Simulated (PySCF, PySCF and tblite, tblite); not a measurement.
# C₆H₆Cl₂: a path driven as rotation about a bond, and NMR exchange

Aim: the barrier and rate of rotation about a bond in C₆H₆Cl₂ (`C/C=C/C1=C(Cl)[C@@H]1Cl`), and what it does to NMR lines.

Computed with tblite 0.8.0 (tight binding) and PySCF 2.14.0 (DFT, with response routines of our own); each step states its level. Atoms count from 0 throughout.

### 1 The molecule as given

14 atoms, charge 0, multiplicity 1; geometry from: force field or distance geometry start.

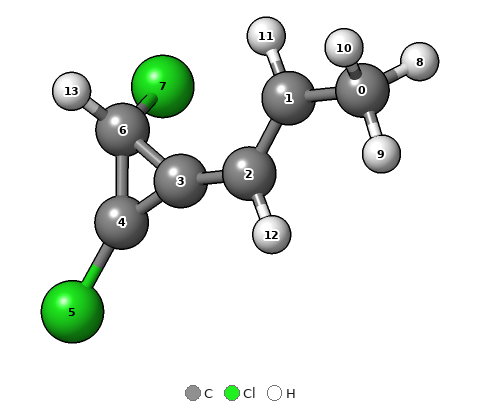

The starting geometry (carbon grey, chlorine green, hydrogen white), atoms numbered.

### 2 GFN2-xTB relaxation, start minimum

Job settings and geometry (Å):

```
{"job": {"xc": "GFN2-xTB", "basis": "xTB", "kind": "relax"}, "charge": 0, "multiplicity": 1}
C     -2.223100    -0.747500    -1.086700
C     -0.965100    -0.578800    -0.326400
C     -0.191500     0.517300    -0.352700
C      0.985100     0.673700     0.349700
C      2.031500     1.311300     0.749100
Cl     2.967900     2.617900     0.749800
C      1.855100     0.017700     1.305200
Cl     2.863900    -1.278800     0.766500
H     -2.145400    -1.602500    -1.763200
H     -2.476000     0.141000    -1.676400
H     -3.065100    -0.930800    -0.399200
H     -0.667000    -1.438400     0.294000
H     -0.504800     1.366000    -0.964100
H      1.533600    -0.068500     2.332100
```

Run with:

```console
$ OMP_NUM_THREADS=1 python ens_run.py task.json out
```

This one command runs the whole study; its stages follow in the order run.

Output:

```text
step      E/eV     max force
  0    -677.43385    2.755
  1    -677.58706    2.386
  2    -677.68734    0.847
  3    -677.72336    0.429
  4    -677.73489    0.378
  5    -677.74548    0.297
  6    -677.75292    0.232
  7    -677.75781    0.172
  8    -677.75985    0.097
  9    -677.76078    0.072
 10    -677.76142    0.073
 11    -677.76202    0.071
 12    -677.76257    0.066
 13    -677.76307    0.070
 14    -677.76347    0.061
 15    -677.76382    0.058
 16    -677.76413    0.051
 17    -677.76439    0.035
 18    -677.76456    0.035
 19    -677.76466    0.025
 20    -677.76473    0.023
 21    -677.76480    0.026
 22    -677.76486    0.026
 23    -677.76490    0.024
 24    -677.76494    0.016
 25    -677.76499    0.023
 26    -677.76504    0.025
 27    -677.76511    0.026
 28    -677.76519    0.027
 29    -677.76526    0.021
 30    -677.76532    0.024
 31    -677.76540    0.024
 32    -677.76550    0.029
 33    -677.76561    0.030
 34    -677.76568    0.021
 35    -677.76573    0.020
 36    -677.76576    0.016
 37    -677.76580    0.016
 38    -677.76582    0.017
 39    -677.76585    0.012
 40    -677.76586    0.009
 41    -677.76587    0.010
 42    -677.76588    0.011
 43    -677.76590    0.011
 44    -677.76592    0.011
 45    -677.76593    0.008
 46    -677.76593    0.004
 47    -677.76593    0.004
 48    -677.76594    0.004
 49    -677.76594    0.004
 50    -677.76594    0.002
```

Gain 0.332 eV; displacement 0.07 Å root mean square.

### 3 Relaxed scan, rotation

Job settings and geometry (Å):

```
{"job": {"xc": "GFN2-xTB", "basis": "xTB", "coordinate": [["t", [1, 2, 3, 4], 0.25], ["t", [1, 2, 3, 6], 0.25], ["t", [12, 2, 3, 4], 0.25], ["t", [12, 2, 3, 6], 0.25]], "kind": "drive"}, "charge": 0, "multiplicity": 1}
C     -2.239794    -0.757605    -1.110219
C     -0.993919    -0.561485    -0.326885
C     -0.250152     0.549178    -0.355477
C      0.940167     0.692176     0.397391
C      2.027184     1.347758     0.760777
Cl     3.036331     2.678636     0.670647
C      1.864273     0.007415     1.360257
Cl     2.881173    -1.340765     0.772740
H     -2.134419    -1.618420    -1.770522
H     -2.474435     0.120043    -1.707139
H     -3.074197    -0.965505    -0.440260
H     -0.682682    -1.389772     0.295684
H     -0.529749     1.392914    -0.972930
H      1.629542    -0.155042     2.403768
```

Output:

```text
point  coordinate     E/eV
  0     12.700     -677.74535
  1     27.600     -677.70209
  2     42.500     -677.63741
  3     57.700     -677.58286
  4     72.800     -677.53642
  5     88.100     -677.52647
  6    103.300     -677.53907
  7    118.500     -677.58530
  8    133.500     -677.63447
  9    148.500     -677.68906
 10    163.300     -677.72276
 11    178.100     -677.74050
```

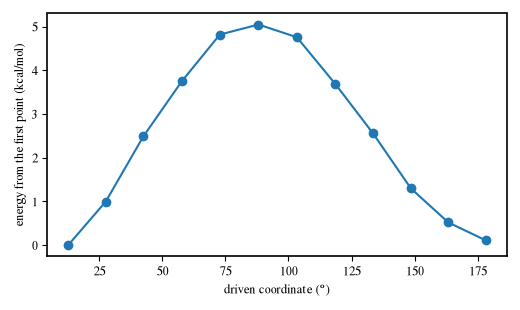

Energy along the scan.

### 4 Nudged elastic band, leg 1

Changed since step 3:

```diff
@@ -1,2 +1,2 @@
-{"job": {"xc": "GFN2-xTB", "basis": "xTB", "coordinate": [["t", [1, 2, 3, 4], 0.25], ["t", [1, 2, 3, 6], 0.25], ["t", [12, 2, 3, 4], 0.25], ["t", [12, 2, 3, 6], 0.25]], "kind": "drive"}, "charge": 0, "multiplicity": 1}
+{"job": {"xc": "GFN2-xTB", "basis": "xTB", "kind": "neb"}, "charge": 0, "multiplicity": 1}
 C     -2.239794    -0.757605    -1.110219
```

Output:

```text
image   E - E0 / eV
  0       0.0000
  1       0.0652
  2       0.1832
  3       0.2385
  4       0.1728
  5       0.0679
  6       0.0241
```

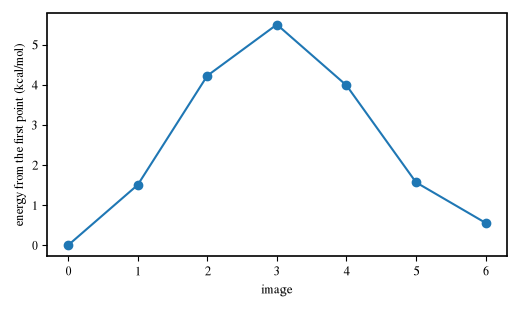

Energy along the band.

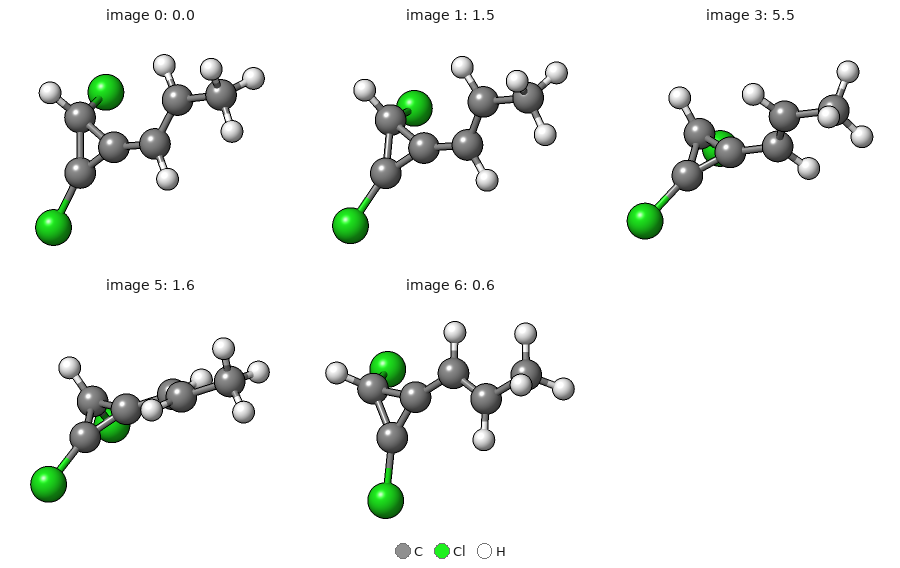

Images along the band, with energies in kcal/mol.

### 5 Saddle search, leg 1

Job settings and geometry (Å):

```
{"job": {"xc": "GFN2-xTB", "basis": "xTB", "kind": "saddle"}, "charge": 0, "multiplicity": 1}
C     -2.358668    -0.625867    -1.080946
C     -1.259119    -0.297087    -0.132537
C     -0.056437     0.122517    -0.506134
C      1.012451     0.438888     0.399057
C      1.738060     1.271162     1.108282
Cl     2.044738     2.812176     1.687285
C      2.242229    -0.115997     1.081940
Cl     3.677992    -0.497196     0.095799
H     -2.593333    -1.689147    -1.029410
H     -2.083153    -0.377969    -2.102618
H     -3.261354    -0.078962    -0.812547
H     -1.487415    -0.410593     0.918817
H      0.188700     0.235260    -1.556066
H      2.195309    -0.787186     1.929079
```

Output:

```text
step      E/eV     max force
  0    -677.52740   0.0344
  1    -677.52865   0.1207
  2    -677.52875   0.0336
  3    -677.52904   0.0689
  4    -677.52912   0.0157
  5    -677.52921   0.0314
  6    -677.52926   0.0000
lowest wavenumbers (cm-1): -95.2 73.9 99.4 121.2 154.4 225.9
```

Hardware: 1 thread of Arm Neoverse V1, shared host.

Point group C1; 1 imaginary mode, 95i cm⁻¹, carried by C1, H11, H12, C2. Steps downhill from it reached both ends.

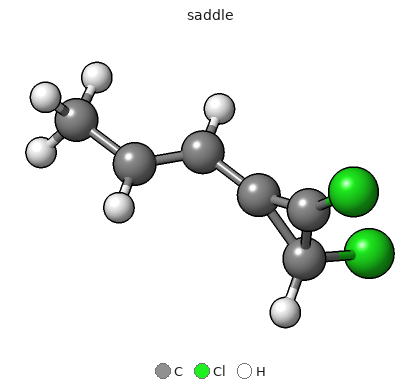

The saddle point.

### 6 Shieldings, start: CAM-B3LYP/pcSseg-1

Job settings and geometry (Å):

```
{"job": {"kind": "nmr", "xc": "CAM-B3LYP", "basis": "pcSseg-1", "pop": false}, "charge": 0, "multiplicity": 1}
C     -2.239794    -0.757605    -1.110219
C     -0.993919    -0.561485    -0.326885
C     -0.250152     0.549178    -0.355477
C      0.940167     0.692176     0.397391
C      2.027184     1.347758     0.760777
Cl     3.036331     2.678636     0.670647
C      1.864273     0.007415     1.360257
Cl     2.881173    -1.340765     0.772740
H     -2.134419    -1.618420    -1.770522
H     -2.474435     0.120043    -1.707139
H     -3.074197    -0.965505    -0.440260
H     -0.682682    -1.389772     0.295684
H     -0.529749     1.392914    -0.972930
H      1.629542    -0.155042     2.403768
```

Output:

```text
coarse grid: 13488 points
cycle   1  E = -1152.2736445962  dE =  1.525e+00  |g| = 4.047e-01  |ddm| = 3.648e+00
cycle   2  E = -1152.2740887909  dE = -4.442e-04  |g| = 4.545e-01  |ddm| = 1.097e+00
cycle   3  E = -1152.3224237760  dE = -4.833e-02  |g| = 7.024e-02  |ddm| = 5.573e-01
cycle   4  E = -1152.3234770495  dE = -1.053e-03  |g| = 3.750e-02  |ddm| = 1.112e-01
cycle   5  E = -1152.3237918814  dE = -3.148e-04  |g| = 9.552e-03  |ddm| = 4.500e-02
cycle   6  E = -1152.3238159307  dE = -2.405e-05  |g| = 3.197e-03  |ddm| = 1.458e-02
cycle   7  E = -1152.3238188672  dE = -2.936e-06  |g| = 8.537e-04  |ddm| = 5.377e-03
final grid: 122976 points
cycle   8  E = -1152.3797343946  dE = -2.491e-05  |g| = 3.847e-03  |ddm| = 1.933e-02
cycle   9  E = -1152.3797346563  dE = -2.616e-07  |g| = 3.761e-03  |ddm| = 7.927e-03
cycle  10  E = -1152.3797381982  dE = -3.542e-06  |g| = 4.937e-04  |ddm| = 4.234e-03
cycle  11  E = -1152.3797382471  dE = -4.891e-08  |g| = 1.832e-04  |ddm| = 6.165e-04
cycle  12  E = -1152.3797382549  dE = -7.788e-09  |g| = 5.337e-05  |ddm| = 2.038e-04
cycle  13  E = -1152.3797382555  dE = -6.003e-10  |g| = 1.708e-05  |ddm| = 6.425e-05
converged SCF energy = -1152.3797382555

GIAO shielding tensors (ppm)
atom      isotropic    diamagn.    paramagn.     s11        s22        s33       span
  0 C      162.541     245.470     -82.929    148.564    155.683    183.375     34.811
  1 C       29.382     255.649    -226.267    -85.685     16.742    157.089    242.774
  2 C       63.400     254.377    -190.977    -47.657     84.826    153.031    200.688
  3 C       56.438     248.781    -192.343    -67.538     77.609    159.243    226.781
  4 C       52.846     257.327    -204.481    -59.579     92.445    125.672    185.251
  5 Cl     787.027    1147.568    -360.541    528.701    897.818    934.561    405.860
  6 C      137.960     245.190    -107.230     97.604    101.013    215.264    117.660
  7 Cl     764.009    1146.587    -382.578    464.575    715.954   1111.496    646.921
  8 H       29.536      27.325       2.211     25.772     27.520     35.317      9.545
  9 H       29.768      28.642       1.126     25.868     29.358     34.078      8.210
 10 H       29.619      27.226       2.393     25.806     27.415     35.636      9.830
 11 H       25.119      33.286      -8.166     22.340     22.865     30.153      7.813
 12 H       25.376      31.028      -5.652     22.387     24.132     29.610      7.223
 13 H       27.633      29.430      -1.797     21.009     26.420     35.471     14.462
```

Wall time 30 s (1 thread of Arm Neoverse V1, shared host); peak memory 0.92 GiB.

This run: HOMO -8.03 eV, LUMO -0.31 eV; dipole 3.28 D.

(Part 1 of 2 ends here.)
